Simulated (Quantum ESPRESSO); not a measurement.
# SrTiO3 (cubic perovskite type): gap and tunnelling decay against the lattice constant, part 3 of 5

How does squeezing or stretching SrTiO3 (cubic perovskite type) change its quality as a tunnel barrier?

Quantum ESPRESSO 7.5; plane-wave DFT, PBE, GBRV ultrasoft pseudopotentials.

So far: The starting structure; SCF with pw.x, a = 3.704 Å; Complex bands with pwcond.x, a = 3.704 Å.

### Step 4. Self-consistent run, a = 3.763 Å

Contents of a1.scf.in:

```
&control
  prefix = 'a1.scf'
  outdir = './out'
  pseudo_dir = './pseudo'
  calculation = 'scf'
  tprnfor = .true.
/
&system
  ibrav = 0
  nat = 5
  ntyp = 3
  ecutwfc = 40
  ecutrho = 200
  occupations = 'fixed'
  nbnd = 24
/
&electrons
  conv_thr = 1e-09
  mixing_beta = 0.6
  electron_maxstep = 120
/
ATOMIC_SPECIES
  Sr  87.6200  sr_pbe_v1.uspp.F.UPF
  O   15.9990  o_pbe_v1.2.uspp.F.UPF
  Ti  47.8670  ti_pbe_v1.4.uspp.F.UPF
CELL_PARAMETERS angstrom
  3.76300000000000 0.00000000000000 0.00000000000000
  0.00000000000000 3.76300000000000 0.00000000000000
  0.00000000000000 0.00000000000000 3.76300000000000
ATOMIC_POSITIONS crystal
  Sr  0.000000000000 0.000000000000 0.000000000000
  O   0.500000000000 0.500000000000 0.000000000000
  Ti  0.500000000000 0.500000000000 0.500000000000
  O   0.500000000000 0.000000000000 0.500000000000
  O   0.000000000000 0.500000000000 0.500000000000
K_POINTS automatic
  6 6 6 0 0 0
```

Run with:

```bash
> OMP_NUM_THREADS=1 mpirun -n 4 pw.x -nk 4 -in a1.scf.in > a1.scf.out
```

The log of the run:

```text
[banner, memory and clock lines left out]
Program PWSCF v.7.5 starts
[...]
Message from routine setup:
[...]
number of electrons       =        40.00
     number of Kohn-Sham states=           24
     kinetic-energy cutoff     =      40.0000  Ry
     charge density cutoff     =     200.0000  Ry
[...]
number of k points=    20
[...]
Dense  grid:    17077 G-vectors     FFT dimensions: (  36,  36,  36)
[...]
negative rho (up, down):  6.481E-02 0.000E+00
     Starting wfcs are   35 randomized atomic wfcs
[...]
negative rho (up, down):  6.391E-02 0.000E+00
[...]
estimated scf accuracy    <       0.95273054 Ry
[...]
negative rho (up, down):  6.421E-02 0.000E+00
[...]
estimated scf accuracy    <       2.70779012 Ry
[...]
negative rho (up, down):  6.536E-02 0.000E+00
[...]
estimated scf accuracy    <       0.14415517 Ry
[...]
negative rho (up, down):  6.614E-02 0.000E+00
[...]
estimated scf accuracy    <       0.02666189 Ry
[...]
negative rho (up, down):  6.620E-02 0.000E+00
[...]
estimated scf accuracy    <       0.00099776 Ry
[...]
negative rho (up, down):  6.614E-02 0.000E+00
[...]
estimated scf accuracy    <       0.00006703 Ry
[...]
negative rho (up, down):  6.614E-02 0.000E+00
[...]
estimated scf accuracy    <       0.00002041 Ry
[...]
negative rho (up, down):  6.614E-02 0.000E+00
[...]
estimated scf accuracy    <       0.00000036 Ry
[...]
negative rho (up, down):  6.614E-02 0.000E+00
[...]
estimated scf accuracy    <       0.00000013 Ry
[...]
negative rho (up, down):  6.613E-02 0.000E+00
[...]
estimated scf accuracy    <       0.00000004 Ry
[...]
negative rho (up, down):  6.613E-02 0.000E+00
[...]
highest occupied, lowest unoccupied level (ev):    11.7190   13.8072
!    total energy              =    -286.96396122 Ry
     estimated scf accuracy    <          1.4E-10 Ry
[...]
one-electron contribution =     -65.41240220 Ry
     hartree contribution      =      57.85781247 Ry
     xc contribution           =     -58.88345203 Ry
     ewald contribution        =    -220.52591946 Ry
     convergence has been achieved in  11 iterations
     negative rho (up, down):  6.613E-02 0.000E+00
[...]
Total force =     0.000000     Total SCF correction =     0.000000
[...]
```

The job ended after 7.8 s (4 MPI ranks of Intel Xeon at 2.70GHz, shared host; peak memory 0.31 GiB; 29 s of CPU time).

Read from the output:

* free energy: -3904.3436 eV
* valence top, on the run's zero: 11.72 eV
* conduction bottom, on the run's zero: 13.81 eV
* gap by band count: 2.088 eV

### Step 5. Complex bands with pwcond.x, a = 3.763 Å

Contents of a1.cbs.in:

```
&inputcond
  outdir = './out'
  prefixl = 'a1.scf'
  band_file = 'a1.cbs'
  ikind = 0
  ewind = 4.0
  epsproj = 1e-05
  nz1 = 7
  energy0 = 4.5
  denergy = -0.1
/
3
  0.00000000 0.00000000 1.00000000
  0.50000000 0.00000000 1.00000000
  0.50000000 0.50000000 1.00000000
56
```

Run with:

```bash
> OMP_NUM_THREADS=1 mpirun -n 4 pwcond.x -in a1.cbs.in > a1.cbs.out
```

The log of the run:

```text
[banner, memory and clock lines left out]
Program PWCOND v.7.5 starts
[citation notice left out]

[...]
./out/a1.scf.save/

[...]
negative rho (up, down):  6.613E-02 0.000E+00
     Reading collected, re-writing distributed wavefunctions

===== INPUT FILE containing the left lead =====

     GEOMETRY:

     lattice parameter (alat)  =       7.1110  a.u.
     the volume                =     359.5831 (a.u.)^3
     the cross section         =      50.5669 (a.u.)^2
     l of the unit cell        =       1.0000 (alat)
[...]
Right moving states:
   k1(2pi/a)   k2(2pi/a)   E-Ef (eV)
   0.2211073  -0.0000000  -0.9000000
   0.2211073  -0.0000000  -0.9000000
 Left moving states:
   k1(2pi/a)   k2(2pi/a)   E-Ef (eV)
  -0.2211074  -0.0000000  -0.9000000
  -0.2211074  -0.0000000  -0.9000000

---  E-Ef =   -1.0000000  k =    0.5000000   0.5000000
---  ie =         56  ik =          3
 Nchannels of the left tip =            2
 Right moving states:
   k1(2pi/a)   k2(2pi/a)   E-Ef (eV)
   0.2012908  -0.0000000  -1.0000000
   0.2012908  -0.0000000  -1.0000000
 Left moving states:
   k1(2pi/a)   k2(2pi/a)   E-Ef (eV)
  -0.2012908  -0.0000000  -1.0000000
  -0.2012908  -0.0000000  -1.0000000

[...]
```

The job ended after 2.7 min (4 MPI ranks; peak memory 0.3 GiB; 11 min of CPU time).

Read from the output:

* peak of the smallest κ at the zone centre: 0.249 Å⁻¹
* peak of the smallest κ at (1/2, 0): 0.29 Å⁻¹
* peak of the smallest κ at (1/2, 1/2): 0.355 Å⁻¹

### Step 6. Ground state, a = 3.822 Å

a2.scf.in is the input of step 4 with these lines changed:

```diff
@@ -1,3 +1,3 @@
 &control
-  prefix = 'a1.scf'
+  prefix = 'a2.scf'
   outdir = './out'
@@ -26,5 +26,5 @@
 CELL_PARAMETERS angstrom
-  3.76300000000000 0.00000000000000 0.00000000000000
-  0.00000000000000 3.76300000000000 0.00000000000000
-  0.00000000000000 0.00000000000000 3.76300000000000
+  3.82200000000000 0.00000000000000 0.00000000000000
+  0.00000000000000 3.82200000000000 0.00000000000000
+  0.00000000000000 0.00000000000000 3.82200000000000
 ATOMIC_POSITIONS crystal
```

Run with:

```bash
> OMP_NUM_THREADS=1 mpirun -n 4 pw.x -nk 4 -in a2.scf.in > a2.scf.out
```

The log of the run:

```text
[banner, memory and clock lines left out]
Program PWSCF v.7.5 starts
[...]
Message from routine setup:
[...]
number of electrons       =        40.00
     number of Kohn-Sham states=           24
     kinetic-energy cutoff     =      40.0000  Ry
     charge density cutoff     =     200.0000  Ry
[...]
number of k points=    20
[...]
Dense  grid:    17941 G-vectors     FFT dimensions: (  36,  36,  36)
[...]
negative rho (up, down):  6.448E-02 0.000E+00
     Starting wfcs are   35 randomized atomic wfcs
[...]
negative rho (up, down):  6.357E-02 0.000E+00
[...]
estimated scf accuracy    <       0.95308394 Ry
[...]
negative rho (up, down):  6.376E-02 0.000E+00
[...]
estimated scf accuracy    <       3.44300034 Ry
[...]
negative rho (up, down):  6.494E-02 0.000E+00
[...]
estimated scf accuracy    <       0.16124548 Ry
[...]
negative rho (up, down):  6.573E-02 0.000E+00
[...]
estimated scf accuracy    <       0.03584705 Ry
[...]
negative rho (up, down):  6.584E-02 0.000E+00
[...]
estimated scf accuracy    <       0.00042743 Ry
[...]
negative rho (up, down):  6.579E-02 0.000E+00
[...]
estimated scf accuracy    <       0.00013659 Ry
[...]
negative rho (up, down):  6.578E-02 0.000E+00
[...]
estimated scf accuracy    <       0.00000293 Ry
[...]
negative rho (up, down):  6.578E-02 0.000E+00
[...]
estimated scf accuracy    <       0.00000125 Ry
[...]
negative rho (up, down):  6.578E-02 0.000E+00
[...]
estimated scf accuracy    <       0.00000005 Ry
[...]
negative rho (up, down):  6.577E-02 0.000E+00
[...]
estimated scf accuracy    <       0.00000001 Ry
[...]
negative rho (up, down):  6.577E-02 0.000E+00
[...]
estimated scf accuracy    <          1.2E-09 Ry
[...]
negative rho (up, down):  6.577E-02 0.000E+00
[...]
highest occupied, lowest unoccupied level (ev):    11.0019   13.0092
!    total energy              =    -286.99293620 Ry
     estimated scf accuracy    <          2.0E-10 Ry
[...]
one-electron contribution =     -70.27371703 Ry
     hartree contribution      =      59.11633457 Ry
     xc contribution           =     -58.71388055 Ry
     ewald contribution        =    -217.12167319 Ry
     convergence has been achieved in  12 iterations
     negative rho (up, down):  6.577E-02 0.000E+00
[...]
Total force =     0.000000     Total SCF correction =     0.000000
[...]
```

The job ended after 7.4 s (4 MPI ranks; peak memory 0.31 GiB; 28 s of CPU time).

This step gave:

| Item | Value |
| --- | --- |
| free energy | -3904.7378 eV |
| valence top, on the run's zero | 11.00 eV |
| conduction bottom, on the run's zero | 13.01 eV |
| gap by band count | 2.007 eV |

The run needed 12 iterations to bring the estimated error under 1e-09 Ry.

### Step 7. Complex band structure, a = 3.822 Å

a2.cbs.in is the input of step 5 with these lines changed:

```diff
@@ -2,4 +2,4 @@
   outdir = './out'
-  prefixl = 'a1.scf'
-  band_file = 'a1.cbs'
+  prefixl = 'a2.scf'
+  band_file = 'a2.cbs'
   ikind = 0
```

Run with:

```bash
> OMP_NUM_THREADS=1 mpirun -n 4 pwcond.x -in a2.cbs.in > a2.cbs.out
```

The log of the run:

```text
[banner, memory and clock lines left out]
Program PWCOND v.7.5 starts
[citation notice left out]

[...]
./out/a2.scf.save/

[...]
negative rho (up, down):  6.577E-02 0.000E+00
     Reading collected, re-writing distributed wavefunctions

===== INPUT FILE containing the left lead =====

     GEOMETRY:

     lattice parameter (alat)  =       7.2225  a.u.
     the volume                =     376.7633 (a.u.)^3
     the cross section         =      52.1650 (a.u.)^2
     l of the unit cell        =       1.0000 (alat)
[...]
Right moving states:
   k1(2pi/a)   k2(2pi/a)   E-Ef (eV)
   0.2126601  -0.0000000  -0.9000000
   0.2126601  -0.0000000  -0.9000000
 Left moving states:
   k1(2pi/a)   k2(2pi/a)   E-Ef (eV)
  -0.2126602  -0.0000000  -0.9000000
  -0.2126602  -0.0000000  -0.9000000

---  E-Ef =   -1.0000000  k =    0.5000000   0.5000000
---  ie =         56  ik =          3
 Nchannels of the left tip =            2
 Right moving states:
   k1(2pi/a)   k2(2pi/a)   E-Ef (eV)
   0.1923288  -0.0000000  -1.0000000
   0.1923288  -0.0000000  -1.0000000
 Left moving states:
   k1(2pi/a)   k2(2pi/a)   E-Ef (eV)
  -0.1923289  -0.0000000  -1.0000000
  -0.1923289  -0.0000000  -1.0000000

[...]
```

Run time: 2.8 min. Hardware: 4 MPI ranks; peak memory 0.31 GiB.

Numbers from this step:

* peak of the smallest κ at the zone centre: 0.25 Å⁻¹
* energy of the peak at the zone centre: 1 eV
* peak of the smallest κ at (1/2, 0): 0.289 Å⁻¹
* peak of the smallest κ at (1/2, 1/2): 0.349 Å⁻¹

### Step 8. Self-consistent run, a = 3.881 Å

a3.scf.in is the input of step 6 with these lines changed:

```diff
@@ -1,3 +1,3 @@
 &control
-  prefix = 'a2.scf'
+  prefix = 'a3.scf'
   outdir = './out'
@@ -26,5 +26,5 @@
 CELL_PARAMETERS angstrom
-  3.82200000000000 0.00000000000000 0.00000000000000
-  0.00000000000000 3.82200000000000 0.00000000000000
-  0.00000000000000 0.00000000000000 3.82200000000000
+  3.88100000000000 0.00000000000000 0.00000000000000
+  0.00000000000000 3.88100000000000 0.00000000000000
+  0.00000000000000 0.00000000000000 3.88100000000000
 ATOMIC_POSITIONS crystal
```

Run with:

```bash
> OMP_NUM_THREADS=1 mpirun -n 4 pw.x -nk 4 -in a3.scf.in > a3.scf.out
```

The log of the run:

```text
[banner, memory and clock lines left out]
Program PWSCF v.7.5 starts
[...]
Message from routine setup:
[...]
number of electrons       =        40.00
     number of Kohn-Sham states=           24
     kinetic-energy cutoff     =      40.0000  Ry
     charge density cutoff     =     200.0000  Ry
[...]
number of k points=    20
[...]
Dense  grid:    18853 G-vectors     FFT dimensions: (  36,  36,  36)
[...]
negative rho (up, down):  6.387E-02 0.000E+00
     Starting wfcs are   35 randomized atomic wfcs
[...]
negative rho (up, down):  6.299E-02 0.000E+00
[...]
estimated scf accuracy    <       0.95693880 Ry
[...]
negative rho (up, down):  6.308E-02 0.000E+00
[...]
estimated scf accuracy    <       4.37972228 Ry
[...]
negative rho (up, down):  6.427E-02 0.000E+00
[...]
estimated scf accuracy    <       0.18290734 Ry
[...]
negative rho (up, down):  6.509E-02 0.000E+00
[...]
estimated scf accuracy    <       0.04648420 Ry
[...]
negative rho (up, down):  6.523E-02 0.000E+00
[...]
estimated scf accuracy    <       0.00025646 Ry
[...]
negative rho (up, down):  6.519E-02 0.000E+00
[...]
estimated scf accuracy    <       0.00019985 Ry
[...]
negative rho (up, down):  6.518E-02 0.000E+00
[...]
estimated scf accuracy    <       0.00000156 Ry
[...]
negative rho (up, down):  6.518E-02 0.000E+00
[...]
estimated scf accuracy    <       0.00000659 Ry
[...]
negative rho (up, down):  6.517E-02 0.000E+00
[...]
estimated scf accuracy    <       0.00000019 Ry
[...]
negative rho (up, down):  6.517E-02 0.000E+00
[...]
estimated scf accuracy    <       0.00000001 Ry
[...]
negative rho (up, down):  6.517E-02 0.000E+00
[...]
highest occupied, lowest unoccupied level (ev):    10.3262   12.2485
!    total energy              =    -287.00895803 Ry
     estimated scf accuracy    <          3.5E-10 Ry
[...]
one-electron contribution =     -75.01045323 Ry
     hartree contribution      =      60.37859515 Ry
     xc contribution           =     -58.55616850 Ry
     ewald contribution        =    -213.82093144 Ry
     convergence has been achieved in  11 iterations
     negative rho (up, down):  6.517E-02 0.000E+00
[...]
Total force =     0.000000     Total SCF correction =     0.000000
[...]
```

Elapsed: 7.1 s, on 4 MPI ranks; peak memory 0.32 GiB.

Numbers from this step:

```
free energy                          : -3904.9558 eV
valence top, on the run's zero       : 10.33 eV
conduction bottom, on the run's zero : 12.25 eV
gap by band count                    : 1.922 eV
```

### Step 9. Complex band structure, a = 3.881 Å

a3.cbs.in is the input of step 7 with these lines changed:

```diff
@@ -2,4 +2,4 @@
   outdir = './out'
-  prefixl = 'a2.scf'
-  band_file = 'a2.cbs'
+  prefixl = 'a3.scf'
+  band_file = 'a3.cbs'
   ikind = 0
```

Run with:

```bash
> OMP_NUM_THREADS=1 mpirun -n 4 pwcond.x -in a3.cbs.in > a3.cbs.out
```

The log of the run:

```text
[banner, memory and clock lines left out]
Program PWCOND v.7.5 starts
[citation notice left out]

[...]
./out/a3.scf.save/

[...]
negative rho (up, down):  6.517E-02 0.000E+00
     Reading collected, re-writing distributed wavefunctions

===== INPUT FILE containing the left lead =====

     GEOMETRY:

     lattice parameter (alat)  =       7.3340  a.u.
     the volume                =     394.4823 (a.u.)^3
     the cross section         =      53.7880 (a.u.)^2
     l of the unit cell        =       1.0000 (alat)
[...]
Right moving states:
   k1(2pi/a)   k2(2pi/a)   E-Ef (eV)
   0.2039271  -0.0000000  -0.9000000
   0.2039271  -0.0000000  -0.9000000
 Left moving states:
   k1(2pi/a)   k2(2pi/a)   E-Ef (eV)
  -0.2039264  -0.0000000  -0.9000000
  -0.2039264  -0.0000000  -0.9000000

---  E-Ef =   -1.0000000  k =    0.5000000   0.5000000
---  ie =         56  ik =          3
 Nchannels of the left tip =            2
 Right moving states:
   k1(2pi/a)   k2(2pi/a)   E-Ef (eV)
   0.1830257  -0.0000000  -1.0000000
   0.1830257  -0.0000000  -1.0000000
 Left moving states:
   k1(2pi/a)   k2(2pi/a)   E-Ef (eV)
  -0.1830249  -0.0000000  -1.0000000
  -0.1830249  -0.0000000  -1.0000000

[...]
```

Elapsed: 2.9 min, on 4 MPI ranks; peak memory 0.31 GiB.

This step gave:

```
peak of the smallest κ at (1/2, 0)   : 0.288 Å⁻¹
peak of the smallest κ at (1/2, 1/2) : 0.344 Å⁻¹
```

### Step 10. Ground state, a = 3.94 Å

a4.scf.in is the input of step 8 with these lines changed:

```diff
@@ -1,3 +1,3 @@
 &control
-  prefix = 'a3.scf'
+  prefix = 'a4.scf'
   outdir = './out'
@@ -26,5 +26,5 @@
 CELL_PARAMETERS angstrom
-  3.88100000000000 0.00000000000000 0.00000000000000
-  0.00000000000000 3.88100000000000 0.00000000000000
-  0.00000000000000 0.00000000000000 3.88100000000000
+  3.94000000000000 0.00000000000000 0.00000000000000
+  0.00000000000000 3.94000000000000 0.00000000000000
+  0.00000000000000 0.00000000000000 3.94000000000000
 ATOMIC_POSITIONS crystal
```

Run with:

```bash
> OMP_NUM_THREADS=1 mpirun -n 4 pw.x -nk 4 -in a4.scf.in > a4.scf.out
```

The log of the run:

```text
[banner, memory and clock lines left out]
Program PWSCF v.7.5 starts
[...]
Message from routine setup:
[...]
number of electrons       =        40.00
     number of Kohn-Sham states=           24
     kinetic-energy cutoff     =      40.0000  Ry
     charge density cutoff     =     200.0000  Ry
[...]
number of k points=    20
[...]
Dense  grid:    19597 G-vectors     FFT dimensions: (  36,  36,  36)
[...]
negative rho (up, down):  6.337E-02 0.000E+00
     Starting wfcs are   35 randomized atomic wfcs
[...]
negative rho (up, down):  6.214E-02 0.000E+00
[...]
estimated scf accuracy    <       0.96507819 Ry
[...]
negative rho (up, down):  6.213E-02 0.000E+00
[...]
estimated scf accuracy    <       5.67248835 Ry
[...]
negative rho (up, down):  6.335E-02 0.000E+00
[...]
estimated scf accuracy    <       0.20476015 Ry
[...]
negative rho (up, down):  6.418E-02 0.000E+00
[...]
estimated scf accuracy    <       0.06060325 Ry
[...]
negative rho (up, down):  6.435E-02 0.000E+00
[...]
estimated scf accuracy    <       0.00076080 Ry
[...]
negative rho (up, down):  6.432E-02 0.000E+00
[...]
estimated scf accuracy    <       0.00028234 Ry
[...]
negative rho (up, down):  6.431E-02 0.000E+00
[...]
estimated scf accuracy    <       0.00000186 Ry
[...]
negative rho (up, down):  6.431E-02 0.000E+00
[...]
estimated scf accuracy    <       0.00001065 Ry
[...]
negative rho (up, down):  6.431E-02 0.000E+00
[...]
estimated scf accuracy    <       0.00000009 Ry
[...]
negative rho (up, down):  6.431E-02 0.000E+00
[...]
estimated scf accuracy    <       0.00000002 Ry
[...]
negative rho (up, down):  6.431E-02 0.000E+00
[...]
estimated scf accuracy    <          1.1E-09 Ry
[...]
negative rho (up, down):  6.431E-02 0.000E+00
[...]
highest occupied, lowest unoccupied level (ev):     9.6892   11.5242
!    total energy              =    -287.01381892 Ry
     estimated scf accuracy    <          2.2E-10 Ry
[...]
one-electron contribution =     -79.62888130 Ry
     hartree contribution      =      61.64358749 Ry
     xc contribution           =     -58.40948071 Ry
     ewald contribution        =    -210.61904440 Ry
     convergence has been achieved in  12 iterations
     negative rho (up, down):  6.431E-02 0.000E+00
[...]
Total force =     0.000000     Total SCF correction =     0.000000
[...]
```

Run time: 6.7 s. Hardware: 4 MPI ranks; peak memory 0.32 GiB; 25 s of CPU time.

Read from the output:

| Quantity | Value |
| --- | --- |
| free energy | -3905.0219 eV |
| valence top, on the run's zero | 9.689 eV |
| conduction bottom, on the run's zero | 11.52 eV |
| gap by band count | 1.835 eV |

### Step 11. Complex band structure, a = 3.94 Å

a4.cbs.in is the input of step 9 with these lines changed:

```diff
@@ -2,4 +2,4 @@
   outdir = './out'
-  prefixl = 'a3.scf'
-  band_file = 'a3.cbs'
+  prefixl = 'a4.scf'
+  band_file = 'a4.cbs'
   ikind = 0
```

Run with:

```bash
> OMP_NUM_THREADS=1 mpirun -n 4 pwcond.x -in a4.cbs.in > a4.cbs.out
```

The log of the run:

```text
[banner, memory and clock lines left out]
Program PWCOND v.7.5 starts
[citation notice left out]

[...]
./out/a4.scf.save/

[...]
negative rho (up, down):  6.431E-02 0.000E+00
     Reading collected, re-writing distributed wavefunctions

===== INPUT FILE containing the left lead =====

     GEOMETRY:

     lattice parameter (alat)  =       7.4455  a.u.
     the volume                =     412.7483 (a.u.)^3
     the cross section         =      55.4358 (a.u.)^2
     l of the unit cell        =       1.0000 (alat)
[...]
Right moving states:
   k1(2pi/a)   k2(2pi/a)   E-Ef (eV)
   0.1948637  -0.0000000  -0.9000000
   0.1948637  -0.0000000  -0.9000000
 Left moving states:
   k1(2pi/a)   k2(2pi/a)   E-Ef (eV)
  -0.1948637  -0.0000000  -0.9000000
  -0.1948637  -0.0000000  -0.9000000

---  E-Ef =   -1.0000000  k =    0.5000000   0.5000000
---  ie =         56  ik =          3
 Nchannels of the left tip =            2
 Right moving states:
   k1(2pi/a)   k2(2pi/a)   E-Ef (eV)
   0.1733463  -0.0000000  -1.0000000
   0.1733463  -0.0000000  -1.0000000
 Left moving states:
   k1(2pi/a)   k2(2pi/a)   E-Ef (eV)
  -0.1733464  -0.0000000  -1.0000000
  -0.1733464  -0.0000000  -1.0000000

[...]
```

Wall time 2.8 min (4 MPI ranks); peak memory 0.31 GiB.

This step gave:

* peak of the smallest κ at the zone centre: 0.245 Å⁻¹
* energy of the peak at the zone centre: 0.9 eV
* peak of the smallest κ at (1/2, 0): 0.285 Å⁻¹
* peak of the smallest κ at (1/2, 1/2): 0.337 Å⁻¹

K across = (0, 0) in the cell's reciprocal vectors; values within 0.0025 1/Å of each other count once, columns are sorted by size at each energy, a dash where no further value was kept. Im kz of the slowest decaying states against energy, zero at the highest filled level of the SCF mesh:

```
energy (eV)  decay 1 (Å⁻¹)  decay 2 (Å⁻¹)  decay 3 (Å⁻¹)
     -1.000          0.149          0.185          0.486
     -0.500          0.359          0.519           0.87
      0.000          0.154          0.235          0.435
      0.500          0.217          0.266          0.475
      1.000          0.245           0.25          0.496
      1.500          0.175          0.266          0.504
      2.000          0.129           0.27          0.501
      2.500          0.262          0.488          0.522
      3.000           0.24          0.467          0.497
      3.500          0.198          0.435          0.464
      4.000          0.108          0.226          0.386
      4.500          0.332          0.345          0.355
```

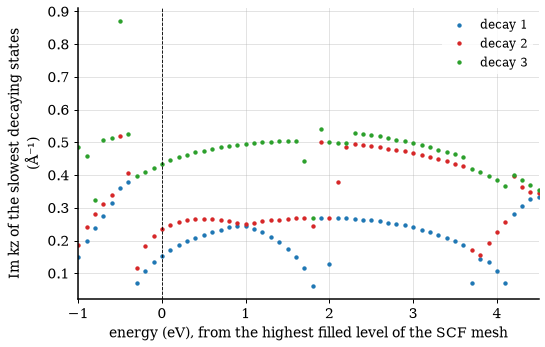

Im kz of the slowest decaying states, plotted against energy.

(Part 3 of 5 ends here.)

[Logs are printed without paths, hosts, clocks, repeated set-up lines and the standing remarks that a program may print on its own settings, such as how far it seeks lower states.]

[Hosts, paths, dates, database ids (printed as entryN), source tags and the programs' standing remarks are cut or masked in the printed files.]

[Maps of the electrostatic potential energy from the unnamed code leave out the sawtooth potential of an applied field or a dipole correction, so their vacuum need not be flat; planar profiles and work functions include it.]
